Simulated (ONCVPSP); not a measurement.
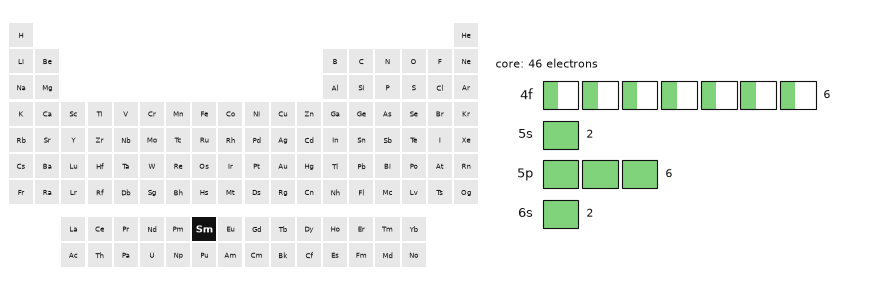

**Figure 1.** Left, the place of samarium in the periodic table; right, the valence shells of the reference configuration: a box for each of the 2l + 1 orbitals, shaded by the share of the shell that is filled, with the electron count at the right.

**Pseudopotential generation for Sm**

Samarium (Sm, Z = 62), core [Kr] 4d10, reference valence 4f6 5s2 5p6 6s2, valence charge 16. Computed at this level: ONCV potential, LDA (Perdew-Wang 92), scalar-relativistic, made with ONCVPSP 4.0.1.

**Input**
```
# ATOM AND REFERENCE CONFIGURATION
# atsym  z   nc   nv     iexc    psfile
  Sm 62.00    9    4  -001012      upf
#
#   n    l    f
    1    0    2.00
    2    0    2.00
    2    1    6.00
    3    0    2.00
    3    1    6.00
    3    2   10.00
    4    0    2.00
    4    1    6.00
    4    2   10.00
    4    3    6.00
    5    0    2.00
    5    1    6.00
    6    0    2.00
#
# PSEUDOPOTENTIAL AND OPTIMIZATION
# lmax
    3
#
#   l,   rc,      ep,       ncon, nbas, qcut
    0    2.60    0.00    4    8    5.60
    1    1.50    0.00    4    9    5.30
    2    2.70    0.33    3    7    3.30
    3    1.40    0.00    4    9   14.40
#
# LOCAL POTENTIAL
# lloc, lpopt,  rc(5),   dvloc0
    4    5    1.40    1.00
#
# VANDERBILT-KLEINMAN-BYLANDER PROJECTORs
# l, nproj, debl
    0    2    3.80
    1    2    1.80
    2    2    1.30
    3    2    2.00
#
# MODEL CORE CHARGE
# icmod, fcfact, rcfact
    3    5.00    1.05
#
# LOG DERIVATIVE ANALYSIS
# epsh1, epsh2, depsh
   -3.00    5.00    0.02
#
# OUTPUT GRID
# rlmax, drl
    6.00    0.01
#
# TEST CONFIGURATIONS
# ncnf
    4
# nvcnf
#   n    l    f
    4
    4    3    6.00
    5    0    2.00
    5    1    6.00
    6    0    1.00
#
    4
    4    3    6.00
    5    0    2.00
    5    1    6.00
    6    0    0.00
#
    4
    4    3    5.00
    5    0    2.00
    5    1    6.00
    6    0    0.00
#
    5
    4    3    5.00
    5    0    2.00
    5    1    6.00
    6    0    1.00
    5    2    1.00
#
```

Run as:
```bash
oncvpsp.x < Sm.dat > Sm.out
```

**Log (extracts)**
```
ONCVPSP  (Optimized Norm-Conservinng Vanderbilt PSeudopotential)
scalar-relativistic version 4.0.1

#   n    l    f        energy (Ha)
    1    0    2.00    -1.7138017E+03
    2    0    2.00    -2.8009096E+02
    2    1    6.00    -2.4996195E+02
    3    0    2.00    -6.1346934E+01
    3    1    6.00    -5.1928393E+01
    3    2   10.00    -3.9148431E+01
    4    0    2.00    -1.2171386E+01
    4    1    6.00    -9.0742020E+00
    4    2   10.00    -4.7286925E+00
    4    3    6.00    -9.8043624E-02
    5    0    2.00    -1.5946865E+00
    5    1    6.00    -8.5713481E-01
    6    0    2.00    -1.3676423E-01

Reference configufation results
  iterations    41
  all-electron total energy (Ha)   -1.04199982D+04

Begin loop to  construct optimized pseudo wave functions
and semi-local pseudopoentials for all angular momenta

Calculating optimized projector #   1

 for l=   0

    Fraction of norm inside rc  0.981969
    Optimizing pswf for qcut=   5.60 a_B^-1,  ecut=  15.67 Ha
    Residual kinetic energy error=  2.33D-08 Ha

    Energy error per electron        Cutoff
         Ha          eV             Ha
         0.01000     0.27211        4.49
         0.00100     0.02721        8.33
         0.00010     0.00272       10.50
         0.00001     0.00027       12.27

Calculating optimized projector #   2

 for l=   0

    Fraction of norm inside rc  0.105192
    Optimizing pswf for qcut=   5.60 a_B^-1,  ecut=  15.67 Ha
    Residual kinetic energy error=  7.97D-08 Ha

    Energy error per electron        Cutoff
         Ha          eV             Ha
         0.01000     0.27211        2.34
         0.00100     0.02721        7.72
         0.00010     0.00272       10.46
         0.00001     0.00027       12.55

   Wellstate for l =  1  n =  6
     eigenvalue =   0.9429
     asymptotic potential =   1.4429
     half-point radius =  2.8317

Calculating optimized projector #   1

 for l=   1

    Fraction of norm inside rc  0.430772
    Optimizing pswf for qcut=   5.31 a_B^-1,  ecut=  14.11 Ha
    Residual kinetic energy error=  2.90D-03 Ha

    Energy error per electron        Cutoff
         Ha          eV             Ha
         0.01000     0.27211       10.97
         0.00100     0.02721       25.92
         0.00010     0.00272      107.79
         0.00001     0.00027      125.30

Calculating optimized projector #   2

 for l=   1

    Fraction of norm inside rc  0.144920
    Optimizing pswf for qcut=   5.31 a_B^-1,  ecut=  14.11 Ha
    Residual kinetic energy error=  2.88D-03 Ha

    Energy error per electron        Cutoff
         Ha          eV             Ha
         0.01000     0.27211       10.98
         0.00100     0.02721       24.01
         0.00010     0.00272      132.02
         0.00001     0.00027      159.41

WARNING wellstate: moderately localized bound state found for n= 5 l=  2
WARNING scattering state with energy  0.05000000
WARNING will be used for the first projector

   Wellstate for l =  2  n =  6
     eigenvalue =   0.0500
     asymptotic potential =   0.5500
     half-point radius = 24.7505

   Wellstate for l =  2  n =  7
     eigenvalue =   1.3500
     asymptotic potential =   1.8500
     half-point radius =  5.2428

Calculating optimized projector #   1

 for l=   2

    Fraction of norm inside rc  0.075733
    Optimizing pswf for qcut=   3.30 a_B^-1,  ecut=   5.43 Ha
    Residual kinetic energy error=  3.38D-04 Ha

    Energy error per electron        Cutoff
         Ha          eV             Ha
         0.01000     0.27211        2.98
         0.00100     0.02721        4.71
         0.00010     0.00272        9.45
         0.00001     0.00027       26.76

Calculating optimized projector #   2

 for l=   2

    Fraction of norm inside rc  0.166347
    Optimizing pswf for qcut=   3.30 a_B^-1,  ecut=   5.43 Ha
    Residual kinetic energy error=  1.26D-02 Ha

    Energy error per electron        Cutoff
         Ha          eV             Ha
         0.01000     0.27211        5.58
         0.00100     0.02721       10.22
         0.00010     0.00272       25.01
         0.00001     0.00027       32.97

   Wellstate for l =  3  n =  6
     eigenvalue =   1.9020
     asymptotic potential =   2.4020
     half-point radius =  3.9368

Calculating optimized projector #   1

 for l=   3

    Fraction of norm inside rc  0.806723
    Optimizing pswf for qcut=  14.40 a_B^-1,  ecut= 103.71 Ha
    Residual kinetic energy error=  3.26D-05 Ha

    Energy error per electron        Cutoff
         Ha          eV             Ha
         0.01000     0.27211       64.05
         0.00100     0.02721       73.84
         0.00010     0.00272       83.08

Calculating optimized projector #   2

 for l=   3

    Fraction of norm inside rc  0.065043
    Optimizing pswf for qcut=  14.40 a_B^-1,  ecut= 103.71 Ha
    Residual kinetic energy error=  7.82D-08 Ha

    Energy error per electron        Cutoff
         Ha          eV             Ha
         0.01000     0.27211       60.91
         0.00100     0.02721       73.28
         0.00010     0.00272       83.59
         0.00001     0.00027       91.62

Construct Vanderbilt / Kleinmman-Bylander projectors

B matrix Hermiticity error, ll=   0
   1   2    1.0670E-04

  Orthonormal projector coefficients  7.1658E+00  1.0141E+00

B matrix Hermiticity error, ll=   1
   1   2    2.4027E-04

  Orthonormal projector coefficients  7.7569E+00  1.7231E+00

B matrix Hermiticity error, ll=   2
   1   2    2.8114E-05

  Orthonormal projector coefficients  3.3067E+00 -1.8791E+00

B matrix Hermiticity error, ll=   3
   1   2   -3.0897E-04

  Orthonormal projector coefficients -1.9514E+01 -6.0465E+00

Model core correction analysis
  based on d2Exc/dn_idn_j

d2excae - all-electron derivatives

   -1.738434D-02   -1.250251D-02   -9.912732D-03   -1.679296D-03
   -1.250230D-02   -2.304356D-02   -2.044273D-02   -1.780635D-03
   -9.912539D-03   -2.044271D-02   -2.070620D-02   -3.283448D-03
   -1.678932D-03   -1.780560D-03   -3.282967D-03   -2.364634D-02

d2excps - pseudofunction derivatives with no core correction

   -4.411746D-02   -2.552054D-02   -1.442104D-02   -2.655622D-03
   -2.552120D-02   -2.557628D-02   -2.108234D-02   -2.073814D-03
   -1.442111D-02   -2.108221D-02   -2.298872D-02   -3.317494D-03
   -2.655352D-03   -2.073780D-03   -3.317016D-03   -2.367215D-02

rms 2nd derivative error    8.324652E-03

rmatch, rhocmatch    0.9733    9.4737

Teter function model core charge with specified parameters

d2excps - pseudofunction derivatives with core correction

   -3.395539D-02   -2.107795D-02   -1.321744D-02   -2.293956D-03
   -2.107807D-02   -2.258233D-02   -2.034723D-02   -1.834913D-03
   -1.321732D-02   -2.034706D-02   -2.263368D-02   -3.264593D-03
   -2.293623D-03   -1.834833D-03   -3.264113D-03   -2.365281D-02

rms 2nd derivative error    5.292879E-03

Pseudoatom total energy  -80.429248

Diagnostic tests using Vanderbilt-Kleinman-Bylander pseudopotentials
  1 or more projectors used as specified by nproj input data

   l    rcore       rmatch      e in        delta e   norm test  slope test

   0   2.6115324   2.6908242  -1.5946865   0.0000006   1.0001211   1.0001103
   0   2.6115324   2.6908242  -0.1367642   0.0000005   1.0000163   1.0000134

   1   1.5061950   1.5519263  -0.8571348  -0.0000057   1.0000906   1.0001341
   1   1.5061950   1.5519263   0.9428652   0.0000061   1.0003387   1.0003387

   2   2.7069691   2.7891586   0.0500000  -0.0000814   0.9999892   0.9999892
   2   2.7069691   2.7891586   1.3500000   0.0000216   1.0001756   1.0001756

   3   1.4018625   1.4444261  -0.0980436   0.0000045   1.0002400   1.0002233
   3   1.4018625   1.4444261   1.9019564   0.0000659   1.0003528   1.0003528

 Testing for bound ghosts
   n   l    E NL Schr. Eq   E Basis Diag.   E Cutoff

   1   0       -1.594686       -1.594684     38.92
   2   0       -0.136764       -0.125068     38.92

   2   1       -0.857141       -0.854692    173.61

   3   2       -0.067389       -0.062824     35.32

   4   3       -0.098039       -0.094668    251.23

 Testing for highly-localized positive-energy ghosts
       l    <radius>/rc     E Basis Diag.   E Cutoff

       0        0.878493        1.742047     38.92  WARNING - GHOST(+)

       2        0.957449        5.293260     35.32  WARNING - GHOST(+)

Test configuration 0

   n   l     f        eae           eps        diff
   1   0  2.0000-1713.80170275
   2   0  2.0000 -280.09095921
   2   1  6.0000 -249.96194935
   3   0  2.0000  -61.34693434
   3   1  6.0000  -51.92839324
   3   2 10.0000  -39.14843123
   4   0  2.0000  -12.17138602
   4   1  6.0000   -9.07420204
   4   2 10.0000   -4.72869248
   4   3  6.0000   -0.09804362   -0.09803914    4.49D-06
   5   0  2.0000   -1.59468649   -1.59468591    5.74D-07
   5   1  6.0000   -0.85713481   -0.85714053   -5.72D-06
   6   0  2.0000   -0.13676423   -0.13676375    4.78D-07

    Total energies and differences
      AE_ref= -1.04199982D+04  AE_tst= -1.04199982D+04  dif=  0.00D+00
      PS_ref= -8.04292480D+01  PS_tst= -8.04292480D+01  dif= -6.51D-11
      PSP excitation error=  6.51D-11

Test configuration 1

   n   l     f        eae           eps        diff
   1   0  2.0000-1714.02969378
   2   0  2.0000 -280.31787033
   2   1  6.0000 -250.18899629
   3   0  2.0000  -61.57247086
   3   1  6.0000  -52.15395898
   3   2 10.0000  -39.37412686
   4   0  2.0000  -12.39748236
   4   1  6.0000   -9.30049500
   4   2 10.0000   -4.95530319
   4   3  6.0000   -0.32495838   -0.32554871   -5.90D-04
   5   0  2.0000   -1.82399725   -1.82357569    4.22D-04
   5   1  6.0000   -1.08559064   -1.08544403    1.47D-04
   6   0  1.0000   -0.31886942   -0.31881661    5.28D-05

    Total energies and differences
      AE_ref= -1.04199982D+04  AE_tst= -1.04197720D+04  dif=  2.26D-01
      PS_ref= -8.04292480D+01  PS_tst= -8.02033253D+01  dif=  2.26D-01
      PSP excitation error=  2.45D-04

Test configuration 2

   n   l     f        eae           eps        diff
   1   0  2.0000-1714.29529892
   2   0  2.0000 -280.58167255
   2   1  6.0000 -250.45299677
   3   0  2.0000  -61.83413885
   3   1  6.0000  -52.41566922
   3   2 10.0000  -39.63603759
   4   0  2.0000  -12.65989930
   4   1  6.0000   -9.56318857
   4   2 10.0000   -5.21843285
   4   3  6.0000   -0.58805116   -0.58985606   -1.80D-03
   5   0  2.0000   -2.09018958   -2.08935239    8.37D-04
   5   1  6.0000   -1.34951500   -1.34915472    3.60D-04

    Total energies and differences
      AE_ref= -1.04199982D+04  AE_tst= -1.04193571D+04  dif=  6.41D-01
      PS_ref= -8.04292480D+01  PS_tst= -7.97884265D+01  dif=  6.41D-01
      PSP excitation error=  2.32D-04

Test configuration 3

psatom: WARNING lschvkbb convergence error n,l,iter=   4   3   3
ea(ii),et,emin,emax -9.803914E-02 -1.078431E-01 -1.078431E-01 -1.078431E-01
run_config: WARNING for fully non-local PS atom, stg. 1
 WARNING no output for configuration 4

Test configuration 4

psatom: WARNING lschvkbb convergence error n,l,iter=   4   3   3
ea(ii),et,emin,emax -9.803914E-02 -1.078431E-01 -1.078431E-01 -1.078431E-01
run_config: WARNING for fully non-local PS atom, stg. 1
 WARNING no output for configuration 5
```

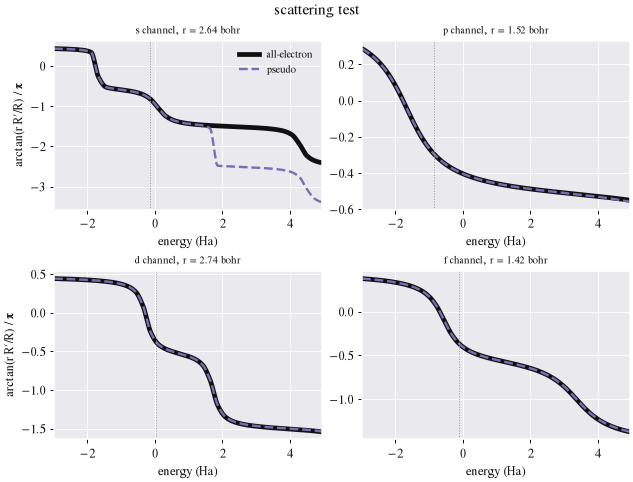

**Figure 2.** Unwrapped phase arctan(r R′/R) in units of π against energy, all-electron (solid) and pseudo (dashed); the pseudo phase is matched to the all-electron one at the reference energy. Here R(r) is the radial function. A near-vertical step is a level narrower than the spacing of the points behind the curves. The dotted line marks the reference energy of the channel.

- Ghost states: Going away from the reference energies, the phases part by more than π/2 in: s at about 1.7 Ha (above its reference energy, pseudo phase lower, at the flagged ghost). Such a step is either a state that only one of the two atoms has or an ordinary level shifted in energy. The separate test gives: no bound ghost flagged; GHOST(+) flagged for s at 47.4 eV, d at 144.0 eV.
- First channel to depart above its reference energy: the s channel: its phase error passes 0.05 rad 1.7 Ha above its reference energy, while p stays within 0.05 rad to the top of the range.
- Range over which the phases agree within 0.05 rad: s: up to about 1.5 Ha; p: over the whole range drawn; d: over the whole range drawn; f: over the whole range drawn.

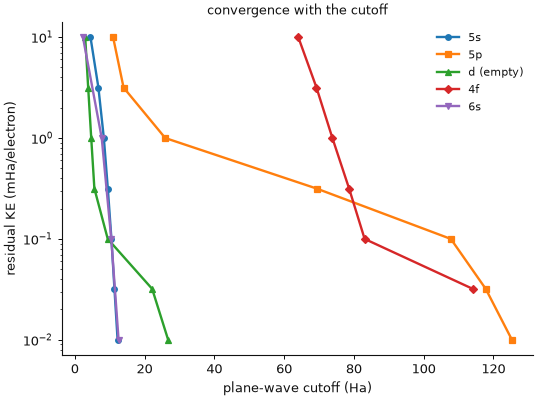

**Figure 3.** Residual kinetic energy of the pseudo-waves (the first of each channel, and further valence shells) beyond the plane-wave cutoff, as the generator prints it.

- Cutoffs for 1 mHa per electron: 4f: 74 Ha; 5p: 26 Ha; 5s: 8.3 Ha; 6s: 7.7 Ha; d (empty): 4.7 Ha.
- Cutoffs for the occupied states: 74 Ha for 1 mHa and 108 Ha for 0.1 mHa per electron. The first is set by 4f.
- Hardest wave at 1 mHa per electron: 4f, with rc = 1.40 bohr and qcut = 14.4 1/bohr. The optimisation minimises, but can't always remove, the kinetic energy above qcut²/2 = 103.7 Ha, and a larger rc would as a rule soften the wave at some cost in transferability.

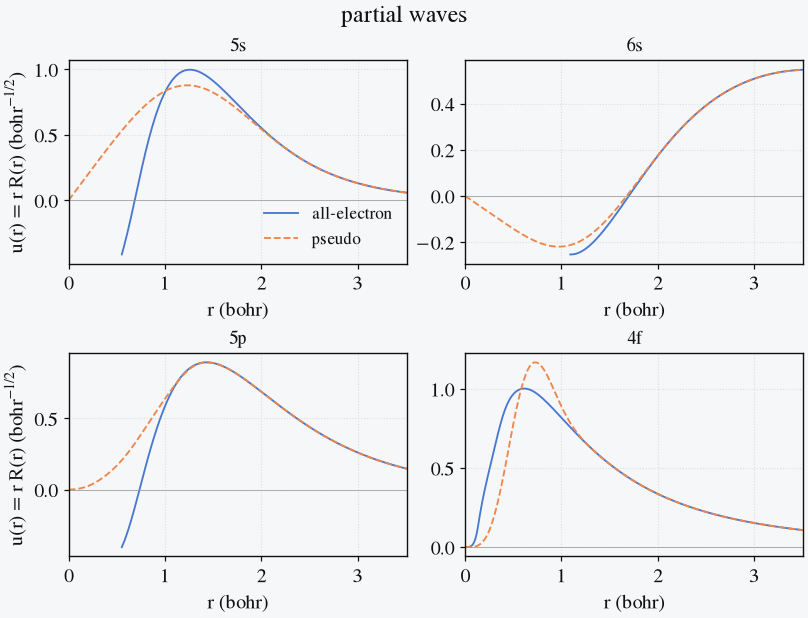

**Figure 4.** All-electron valence functions (solid) with their pseudo partners (dashed). The innermost oscillations of some all-electron curves aren't drawn. Reference configuration 4f6 5s2 5p6 6s2.

- Matching radii: 5s at 2.60 bohr; 6s at 2.60 bohr; 5p at 1.50 bohr; 4f at 1.40 bohr. The curves merge smoothly, so the plot gives these only roughly.
- Nodes of the pseudo-waves: 5s has no node; 6s has a node at about 1.7 bohr; 5p has no node; 4f has no node. A node in 6s is expected, since a lower shell of the same l is also in the valence and the two must stay orthogonal.

**Results in brief**

- outcome: generated, with a spurious state above the valence levels
- cutoffs needed: 74 Ha and 108 Ha (the cutoffs at which the residual kinetic energy of the hardest occupied pseudo-wave falls to 1 and 0.1 mHa per electron)
- ghost test: no bound ghost flagged; GHOST(+) flagged for s at 47.4 eV, d at 144.0 eV
- configuration tests: 2 of 4 tests not solved
- rms error of d²Exc/dni dnj: 8.32 mHa without and 5.29 mHa with the model core
- largest excitation error among the tests solved: +6.7 meV (all-electron minus pseudo) for 4f6 5s2 5p6 6s1
- clearest signs, in the scattering phases, of states that the all-electron atom lacks: s near 1.7 Ha
- range over which the phases arctan(r R′/R) at the test radius agree within 0.05 rad (a looser test near the poles than one of phase shifts): s: up to about 1.5 Ha; p: over the whole range computed; d: over the whole range computed; f: over the whole range computed
- hardware: 1 CPU thread, shared host
- wall time: 4.2 s

**Notes**

The scattering phases show an s state near 1.7 Ha, 1.9 Ha above the channel's reference energy, that the all-electron atom lacks; it spoils states at that energy. Warnings of the program, in the generation or the tests: wellstate: moderately localized bound state found for n= 5 l= 2; psatom: WARNING lschvkbb convergence error n,l,iter= 4 3 3.
